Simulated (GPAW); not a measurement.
# Work function of 2H-CrOS monolayer at several levels

Wanted: work functions and dipole of 2H-CrOS monolayer, with the cost of each level.

Main program and level: GPAW 26.7.0; GPAW, PAW setups; layer in a repeated cell with vacuum, relaxation of atoms and in-plane cell, in the first sound run; inputs show where later runs differ.

## 1. The starting structure

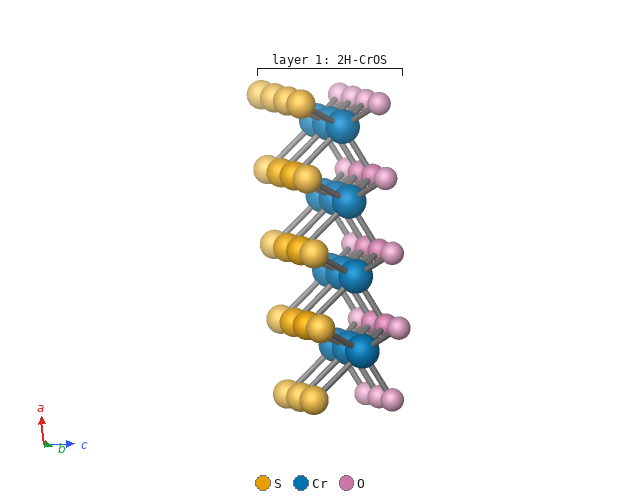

The starting structure, seen from the side, with the c axis across the page (sulfur orange, chromium blue, oxygen pink). 3×2×1 cells are drawn. Some periodic images of atoms are drawn too.

The cell holds 3 atoms: 1 S, 1 Cr and 1 O. Its edges and angles: a = 2.842 Å, b = 2.842 Å, c = 20.660 Å, α = 90.0°, β = 90.0°, γ = 120.0°. Vacuum lies along c.

Coordinates:

```cif
data_structure
_symmetry_space_group_name_H-M 'P 1'
_symmetry_Int_Tables_number 1
_cell_length_a 2.8418
_cell_length_b 2.8418
_cell_length_c 20.6599
_cell_angle_alpha 90.000
_cell_angle_beta 90.000
_cell_angle_gamma 120.000
_cell_volume 144.49
loop_
_atom_site_label
_atom_site_type_symbol
_atom_site_fract_x
_atom_site_fract_y
_atom_site_fract_z
_atom_site_occupancy
S1 S 0.33333 0.66667 0.43563 1
Cr2 Cr 0.00000 0.00000 0.51509 1
O3 O 0.33333 0.66667 0.56438 1
```

## 2. Relaxing the atoms

Forces are removed first; all later runs use this geometry.

run.py

```python
import json
import numpy as np
from ase import Atoms
from ase.filters import FrechetCellFilter
from ase.optimize import BFGS
from gpaw import GPAW, PW

slab = Atoms(
    ['S', 'Cr', 'O'],
    positions=[
        [-0.00000, 1.64070, 9.00000],
        [0.00000, 0.00000, 10.64169],
        [-0.00000, 1.64070, 11.65995]],
    cell=[[2.84178, 0.0, 0.0], [-1.42089, 2.46106, 0.0], [0.0, 0.0, 20.6599]],
    pbc=[True, True, True])

slab.calc = GPAW(mode=PW(600), xc='PBE', kpts={'size': (12, 12, 1), 'gamma': True},
                 occupations={'name': 'fermi-dirac', 'width': 0.05}, nbands='160%',
                 convergence={'density': 1e-05}, maxiter=200,
                 symmetry={'tolerance': 1e-3}, txt='slab.txt')
result = {}
# The in-plane cell is free; stress needs a cell that repeats along all three vectors
path = []
opt = BFGS(FrechetCellFilter(slab, mask=[1, 1, 0, 0, 0, 1]), maxstep=0.2)
opt.attach(lambda: path.append((slab.get_potential_energy(), slab.positions.tolist(), slab.get_forces().tolist())))
result['relaxed'] = bool(opt.run(fmax=0.02, steps=45))
result['path'] = path
result['cell'] = slab.cell.tolist()
print('in-plane lattice', slab.cell.cellpar().round(4)[[0, 1, 5]])
energy = slab.get_potential_energy()
fermi = slab.calc.get_fermi_level()
v = slab.calc.get_electrostatic_potential().mean((0, 1)) - fermi
n = slab.calc.get_pseudo_density().mean((0, 1))
L = slab.cell[2, 2]
z = np.arange(len(v)) * L / len(v)
low, high = slab.positions[:, 2].min(), slab.positions[:, 2].max()
below, above = np.interp([low - 6.8, high + 6.8], z, v)
slopes = [np.interp(x, z, np.gradient(v, z)) for x in (low - 6.8, high + 6.8)]
eps = np.array([[slab.calc.get_eigenvalues(k, s) for k in range(len(slab.calc.get_ibz_k_points()))]
                for s in range(slab.calc.get_number_of_spins())]) - fermi
top, bottom = eps[eps < 0].max(), eps[eps > 0].min()
dipole = slab.get_dipole_moment()[2]
print(f'energy {energy:.4f} eV, Fermi level {fermi:.4f} eV, dipole {dipole:.5f} e A')
print(f'potential 6.8 A off the faces, from the Fermi level: lower {below:.4f} eV, upper {above:.4f} eV')
print(f'slope of the potential there: lower {slopes[0]:.5f}, upper {slopes[1]:.5f} eV/A')
print(f'nearest levels on the mesh: {top:.4f} and {bottom:.4f} eV')
print('magnetic moment', round(slab.get_magnetic_moment(), 3))
result.update(energy=energy, fermi=fermi, dipole=dipole, below=below, above=above, slopes=slopes, edges=[top, bottom],
              z=z.tolist(), v=v.tolist(), n=n.tolist(), positions=slab.positions.tolist(),
              forces=slab.get_forces(apply_constraint=False).tolist(), moments=slab.get_magnetic_moments().tolist())
json.dump(result, open('result.json', 'w'))
```

The run is started by

```bash
> OMP_NUM_THREADS=1 OPENBLAS_NUM_THREADS=1 python run.py
```

Log:

```text
Step          Energy          fmax
BFGS:    0      -21.653690        1.677249
BFGS:    1      -21.700735        0.886621
BFGS:    2      -21.714658        0.292163
BFGS:    3      -21.716078        0.126415
BFGS:    4      -21.716086        0.088760
BFGS:    5      -21.714414        0.064469
BFGS:    6      -21.713693        0.056452
BFGS:    7      -21.712927        0.031487
BFGS:    8      -21.712816        0.011386
in-plane lattice [  2.8215   2.8215 119.9999]
energy -21.7123 eV, Fermi level -2.2285 eV, dipole -0.12276 e A
potential 6.8 A off the faces, from the Fermi level: lower 5.4245 eV, upper 6.1121 eV
slope of the potential there: lower -0.15609, upper -0.15585 eV/A
nearest levels on the mesh: -0.1300 and 0.1582 eV
magnetic moment 0.0
```

Elapsed: 3.7 min, on 1 thread of Intel Xeon Platinum 8375C at 2.90GHz (Ice Lake), shared host; peak memory 0.36 GiB.

This run has no spin polarisation, although Cr can carry a moment.

This step gave:

```yaml
dipole_along_the_normal: -0.1228 e·Å
levels_nearest_the_fermi_level_on_the_mesh: -0.1300, 0.1582 eV from the Fermi level
```

The electrostatic potential energy of an electron (without an applied field's), less the Fermi level, planar mean oscillates, so the rows of the table below give means over windows of 2 Å about each position, cut where the curve ends. Its maxima inside the range that stand out by 2 % of the span (Å: eV): 9.8: -6.39, 11.3: -8.20, 13.4: 6.85. Its minima: 9.0: -26.1, 10.6: -19.7, 11.6: -12.2.

The electrostatic potential energy of an electron (without an applied field's), less the Fermi level, planar mean by z; means over each step:

| z (Å) | electrostatic potential energy of an electron (without an applied field's), less the Fermi level, planar mean (eV) |
| --- | --- |
| 0 | 5.69 |
| 2 | 5.46 |
| 4 | 5.15 |
| 6 | 4.82 |
| 8 | -2.75 |
| 10 | -14.6 |
| 12 | -2.31 |
| 14 | 6.78 |
| 16 | 6.50 |
| 18 | 6.19 |
| 20 | 5.91 |

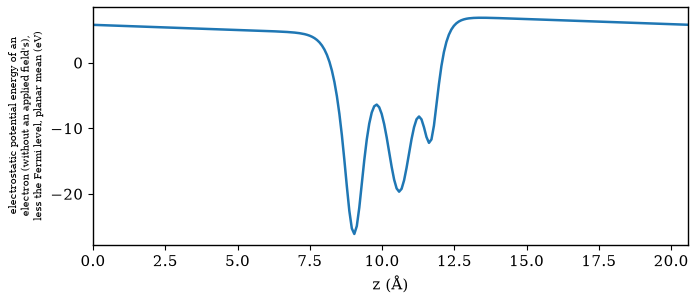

Electrostatic potential energy of an electron (without an applied field's), less the Fermi level, planar mean against z.

The pseudo valence density, planar mean oscillates, so the rows of the table below give means over windows of 2 Å about each position, cut where the curve ends. Its maxima inside the range that stand out by 2 % of the span (Å: e/Å³): 8.8: 0.509, 9.5: 0.599, 10.7: 0.681, 11.7: 1.05. Its minima: 9.0: 0.469, 10.0: 0.476, 11.0: 0.594.

The pseudo valence density, planar mean by z; means over each step:

| z (Å) | pseudo valence density, planar mean (e/Å³) |
| --- | --- |
| 4 | 1.7e-6 |
| 6 | 9.3e-4 |
| 8 | 0.212 |
| 10 | 0.567 |
| 12 | 0.523 |
| 14 | 0.00225 |
| 16 | 2.3e-6 |

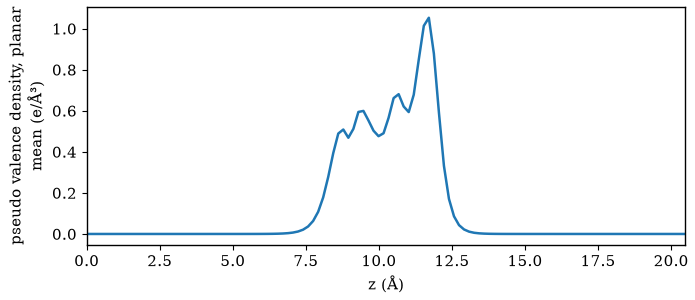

Pseudo valence density, planar mean against z.

The relaxation lowered the energy of the cell by 0.0627 eV (energies extrapolated to zero smearing; the optimiser's log prints free energies). The largest force left on a free atom is 0.011 eV/Å.

## 3. The slab's potential

With the geometry fixed, the planar mean of the potential gives the vacuum level on each side.

This step: GPAW, PAW setups; slab in vacuum (GPAW 26.7.0).

Changes to run.py since step 2:

```diff
@@ -3,4 +3,2 @@
 from ase import Atoms
-from ase.filters import FrechetCellFilter
-from ase.optimize import BFGS
 from gpaw import GPAW, PW
@@ -10,21 +8,14 @@
     positions=[
-        [-0.00000, 1.64070, 9.00000],
-        [0.00000, 0.00000, 10.64169],
-        [-0.00000, 1.64070, 11.65995]],
-    cell=[[2.84178, 0.0, 0.0], [-1.42089, 2.46106, 0.0], [0.0, 0.0, 20.6599]],
-    pbc=[True, True, True])
+        [0.00000, 1.62901, 9.00000],
+        [-0.00000, -0.00000, 10.56753],
+        [0.00000, 1.62901, 11.65152]],
+    cell=[[2.82154, 0.0, 0.0], [-1.41077, 2.44353, 0.0], [0.0, 0.0, 20.6515]],
+    pbc=[True, True, False])
 
-slab.calc = GPAW(mode=PW(600), xc='PBE', kpts={'size': (12, 12, 1), 'gamma': True},
+slab.calc = GPAW(mode=PW(500), xc='PBE', kpts={'size': (12, 12, 1), 'gamma': True},
                  occupations={'name': 'fermi-dirac', 'width': 0.05}, nbands='160%',
                  convergence={'density': 1e-05}, maxiter=200,
+                 poissonsolver={'dipolelayer': 'xy'},
                  symmetry={'tolerance': 1e-3}, txt='slab.txt')
 result = {}
-# The in-plane cell is free; stress needs a cell that repeats along all three vectors
-path = []
-opt = BFGS(FrechetCellFilter(slab, mask=[1, 1, 0, 0, 0, 1]), maxstep=0.2)
-opt.attach(lambda: path.append((slab.get_potential_energy(), slab.positions.tolist(), slab.get_forces().tolist())))
-result['relaxed'] = bool(opt.run(fmax=0.02, steps=45))
-result['path'] = path
-result['cell'] = slab.cell.tolist()
-print('in-plane lattice', slab.cell.cellpar().round(4)[[0, 1, 5]])
 energy = slab.get_potential_energy()
```

Log:

```text
energy -21.3594 eV, Fermi level -2.2493 eV, dipole -0.09706 e A
potential 6.8 A off the faces, from the Fermi level: lower 4.5286 eV, upper 7.0730 eV
slope of the potential there: lower -0.00116, upper 0.00071 eV/A
nearest levels on the mesh: -0.1246 and 0.1525 eV
magnetic moment 0.0
```

Elapsed: 17 s, on 1 thread; peak memory 0.19 GiB.

Numbers from this step:

```
dipole along the normal                    : -0.09706 e·Å
levels nearest the Fermi level on the mesh : -0.1246, 0.1525 eV from the Fermi level
upper work function                        : 7.073 eV
lower work function                        : 4.529 eV
```

Table of electrostatic potential energy of an electron (without an applied field's), less the Fermi level, planar mean by z:

| z (Å) | electrostatic potential energy of an electron (without an applied field's), less the Fermi level, planar mean (eV) |
| --- | --- |
| 0 | 5.80 |
| 2 | 4.53 |
| 4 | 4.53 |
| 6 | 4.52 |
| 8 | 1.74 |
| 10 | -8.61 |
| 12 | -1.30 |
| 14 | 7.07 |
| 16 | 7.07 |
| 18 | 7.07 |
| 20 | 7.07 |

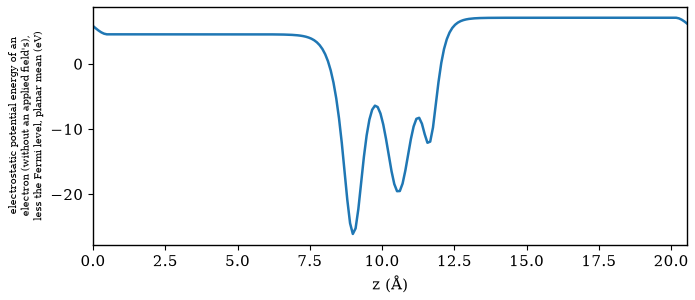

Electrostatic potential energy of an electron (without an applied field's), less the Fermi level, planar mean, plotted against z.

The pseudo valence density, planar mean oscillates, so the rows of the table below give means over windows of 2 Å about each position, cut where the curve ends. Its maxima inside the range that stand out by 2 % of the span (Å: e/Å³): 8.8: 0.499, 9.4: 0.607, 10.5: 0.676, 11.7: 1.05. Its minima: 9.0: 0.470, 9.9: 0.477, 10.9: 0.597.

Pseudo valence density, planar mean against z; means over each step:

| z (Å) | pseudo valence density, planar mean (e/Å³) |
| --- | --- |
| 4 | 2.5e-6 |
| 6 | 0.00107 |
| 8 | 0.219 |
| 10 | 0.569 |
| 12 | 0.514 |
| 14 | 0.00191 |
| 16 | 2.6e-6 |

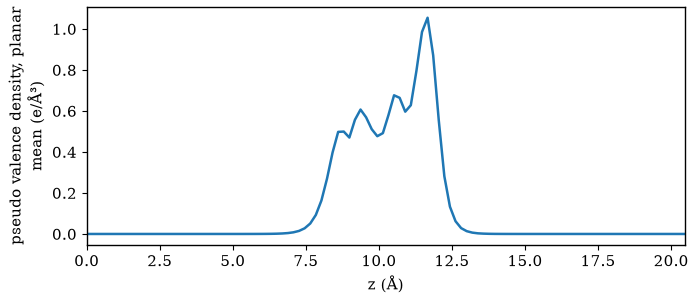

Pseudo valence density, planar mean, plotted against z.

The potential is flat to 0.001 eV/Å where it is read, so the vacuum is wide enough.

## 4. Self-consistent run: xc = "LDA"

The same geometry under LDA, to see how far the functional moves the levels against the vacuum.

Changes to run.py since step 3:

```diff
@@ -14,3 +14,3 @@
 
-slab.calc = GPAW(mode=PW(500), xc='PBE', kpts={'size': (12, 12, 1), 'gamma': True},
+slab.calc = GPAW(mode=PW(500), xc='LDA', kpts={'size': (12, 12, 1), 'gamma': True},
                  occupations={'name': 'fermi-dirac', 'width': 0.05}, nbands='160%',
```

Log:

```text
energy -24.0972 eV, Fermi level -2.5375 eV, dipole -0.10083 e A
potential 6.8 A off the faces, from the Fermi level: lower 4.7722 eV, upper 7.4155 eV
slope of the potential there: lower -0.00117, upper 0.00071 eV/A
nearest levels on the mesh: -0.1194 and 0.1483 eV
magnetic moment 0.0
```

Wall time 20 s (1 thread); peak memory 0.19 GiB.

This step gave:

```
dipole along the normal                    : -0.1008 e·Å
levels nearest the Fermi level on the mesh : -0.1194, 0.1483 eV from the Fermi level
upper work function                        : 7.415 eV
lower work function                        : 4.772 eV
```

Table of electrostatic potential energy of an electron (without an applied field's), less the Fermi level, planar mean by z:

| z (Å) | electrostatic potential energy of an electron (without an applied field's), less the Fermi level, planar mean (eV) |
| --- | --- |
| 0 | 6.09 |
| 2 | 4.77 |
| 4 | 4.77 |
| 6 | 4.76 |
| 8 | 1.92 |
| 10 | -8.31 |
| 12 | -1.00 |
| 14 | 7.41 |
| 16 | 7.41 |
| 18 | 7.42 |
| 20 | 7.42 |

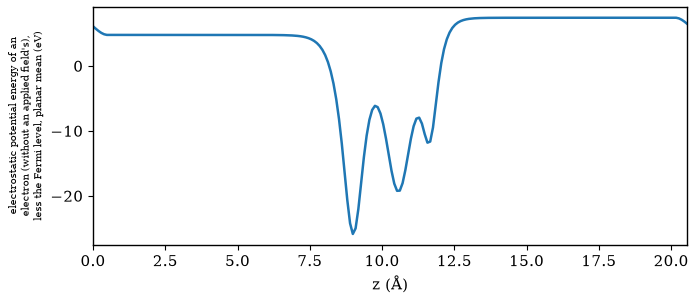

Electrostatic potential energy of an electron (without an applied field's), less the Fermi level, planar mean against z.

The pseudo valence density, planar mean oscillates, so the rows of the table below give means over windows of 2 Å about each position, cut where the curve ends. Its maxima inside the range that stand out by 2 % of the span (Å: e/Å³): 8.8: 0.500, 9.4: 0.605, 10.5: 0.675, 11.7: 1.05. Its minima: 9.0: 0.473, 9.9: 0.478, 10.9: 0.598.

Table of pseudo valence density, planar mean by z; means over each step:

| z (Å) | pseudo valence density, planar mean (e/Å³) |
| --- | --- |
| 4 | 2.3e-6 |
| 6 | 0.00110 |
| 8 | 0.219 |
| 10 | 0.570 |
| 12 | 0.514 |
| 14 | 0.00190 |
| 16 | 2.3e-6 |

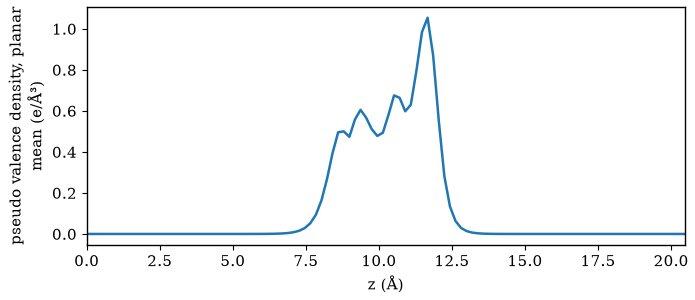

Pseudo valence density, planar mean, plotted against z.

Force by atom:

| atom | x (eV/Å) | y (eV/Å) | z (eV/Å) | size |
| --- | --- | --- | --- | --- |
| S1 | 0.00 | 0.00 | 0.78 | 0.78 |
| Cr2 | 0.00 | 0.00 | 0.24 | 0.24 |
| O3 | 0.00 | 0.00 | -1.00 | 1.00 |

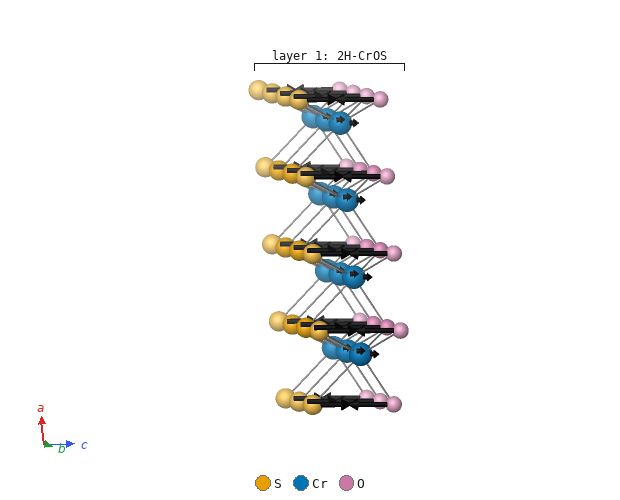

Force as arrows, the longest 1.00 eV/Å. 3×2×1 cells are drawn. Some periodic images of atoms are drawn too.

The upper face's work function is 7.415 eV, against 7.073 eV in the first plane-wave PBE run at this geometry.

## 5. OptPBE vdW: xc = "optPBE-vdW"

The same geometry under optPBE-vdW, to see how far the functional moves the levels against the vacuum (the van der Waals functionals take revPBE setups).

Changes to run.py since step 4:

```diff
@@ -14,3 +14,3 @@
 
-slab.calc = GPAW(mode=PW(500), xc='LDA', kpts={'size': (12, 12, 1), 'gamma': True},
+slab.calc = GPAW(mode=PW(500), xc='optPBE-vdW', kpts={'size': (12, 12, 1), 'gamma': True},
                  occupations={'name': 'fermi-dirac', 'width': 0.05}, nbands='160%',
```

Log:

```text
energy -37.4204 eV, Fermi level -2.4961 eV, dipole -0.09958 e A
potential 6.8 A off the faces, from the Fermi level: lower 4.7835 eV, upper 7.3938 eV
slope of the potential there: lower -0.00119, upper 0.00072 eV/A
nearest levels on the mesh: -0.1258 and 0.1498 eV
magnetic moment 0.0
```

Run time: 24 s. Hardware: 1 thread; peak memory 0.32 GiB.

Numbers from this step:

```yaml
dipole_along_the_normal: -0.09958 e·Å
levels_nearest_the_fermi_level_on_the_mesh: -0.1258, 0.1498 eV from the Fermi level
upper_work_function: 7.394 eV
lower_work_function: 4.783 eV
```

The upper face's work function is 7.394 eV, against 7.073 eV in the first plane-wave PBE run at this geometry.

## 6. Self-consistent run: xc = "RPBE"

The same geometry under RPBE, to see how far the functional moves the levels against the vacuum.

Changes to run.py since step 5:

```diff
@@ -14,3 +14,3 @@
 
-slab.calc = GPAW(mode=PW(500), xc='optPBE-vdW', kpts={'size': (12, 12, 1), 'gamma': True},
+slab.calc = GPAW(mode=PW(500), xc='RPBE', kpts={'size': (12, 12, 1), 'gamma': True},
                  occupations={'name': 'fermi-dirac', 'width': 0.05}, nbands='160%',
```

Log:

```text
energy -20.0551 eV, Fermi level -2.1364 eV, dipole -0.09563 e A
potential 6.8 A off the faces, from the Fermi level: lower 4.4299 eV, upper 6.9368 eV
slope of the potential there: lower -0.00115, upper 0.00070 eV/A
nearest levels on the mesh: -0.1270 and 0.1549 eV
magnetic moment 0.0
```

Elapsed: 16 s, on 1 thread; peak memory 0.19 GiB.

This step gave:

- dipole along the normal: -0.09563 e·Å
- levels nearest the Fermi level on the mesh: -0.1270, 0.1549 eV from the Fermi level
- upper work function: 6.937 eV
- lower work function: 4.430 eV

The upper face's work function is 6.937 eV, against 7.073 eV in the first plane-wave PBE run at this geometry.

## 7. Self-consistent run: xc = "vdW-DF2"

The same geometry under vdW-DF2, to see how far the functional moves the levels against the vacuum (the van der Waals functionals take revPBE setups).

Changes to run.py since step 6:

```diff
@@ -14,3 +14,3 @@
 
-slab.calc = GPAW(mode=PW(500), xc='RPBE', kpts={'size': (12, 12, 1), 'gamma': True},
+slab.calc = GPAW(mode=PW(500), xc='vdW-DF2', kpts={'size': (12, 12, 1), 'gamma': True},
                  occupations={'name': 'fermi-dirac', 'width': 0.05}, nbands='160%',
```

Log:

```text
energy -104.0143 eV, Fermi level -2.6849 eV, dipole -0.10487 e A
potential 6.8 A off the faces, from the Fermi level: lower 4.9531 eV, upper 7.7026 eV
slope of the potential there: lower -0.00116, upper 0.00071 eV/A
nearest levels on the mesh: -0.1240 and 0.1441 eV
magnetic moment 0.0
```

It took 23 s on 1 thread; peak memory 0.32 GiB.

Numbers from this step:

* dipole along the normal: -0.1049 e·Å
* levels nearest the Fermi level on the mesh: -0.1240, 0.1441 eV from the Fermi level
* upper work function: 7.703 eV
* lower work function: 4.953 eV

The electrostatic potential energy of an electron (without an applied field's), less the Fermi level, planar mean by z:

| z (Å) | electrostatic potential energy of an electron (without an applied field's), less the Fermi level, planar mean (eV) |
| --- | --- |
| 0 | 6.33 |
| 2 | 4.95 |
| 4 | 4.95 |
| 6 | 4.94 |
| 8 | 1.96 |
| 10 | -8.71 |
| 12 | -0.909 |
| 14 | 7.69 |
| 16 | 7.70 |
| 18 | 7.70 |
| 20 | 7.70 |

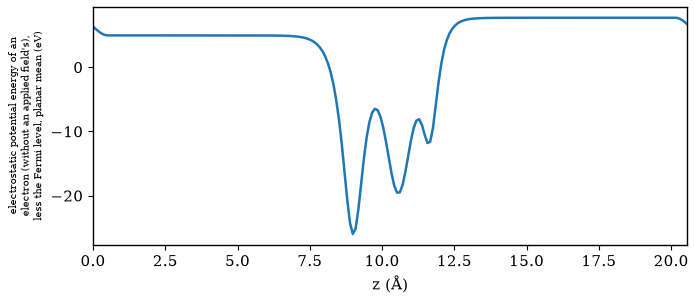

Electrostatic potential energy of an electron (without an applied field's), less the Fermi level, planar mean, plotted against z.

The upper face's work function is 7.703 eV, against 7.073 eV in the first plane-wave PBE run at this geometry.

[end of part 1 of 2]

[Logs are printed without paths, hosts, clocks, repeated set-up lines and the standing remarks that a program may print on its own settings, such as how far it seeks lower states.]

[Hosts, paths, dates, database ids (printed as entryN), source tags and the programs' standing remarks are cut or masked in the printed files.]
